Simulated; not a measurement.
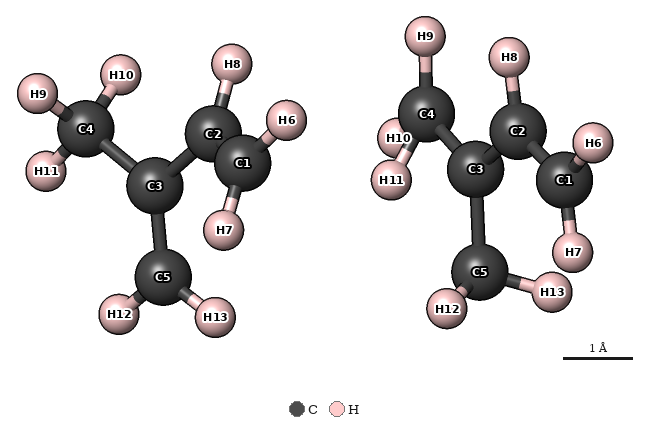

Two geometries of C₅H₈, drawn at one scale. One is the start of a relaxation, the other its converged end. Style: ball-and-stick. Shown from a free direction.

Method: RKS BLYP/def2-mTZVP. (no spin polarisation; force threshold 0.02 eV/Å; at most 50 steps)

Question: Which of the two is the end point?

Answer: The left one is the relaxed one. The run was meant to prepare an end point of a later path (hydrogen shift) calculation, from a guessed geometry; whether the relaxed structure still is that end point isn't judged here. Over 19 geometry steps the energy falls by 6.306 eV. Largest force component: 6 eV/Å at the start, 0.016 eV/Å at the end. The largest move after the best rigid fit is that of H9, 1.40 Å. Largest moves by element: H 1.40 Å, C 0.37 Å. Some distances before and after: C3–C5 1.524 → 1.347 Å, C3–C4 1.426 → 1.518 Å, C4–H10 1.017 → 1.102 Å, C1–H6 1.149 → 1.090 Å. Among the angles between lasting bonds that change: H10–C4–H11 62.4° → 108.0°, H9–C4–H11 148.5° → 108.3°, C3–C4–H11 73.1° → 111.7°. Among other motions, groups turn about C2–C3 by about 35°. Cost: 24 s on 2 threads of Intel(R) Xeon(R) 6975P-C (Granite Rapids) (shared host), peak memory 0.17 GiB.
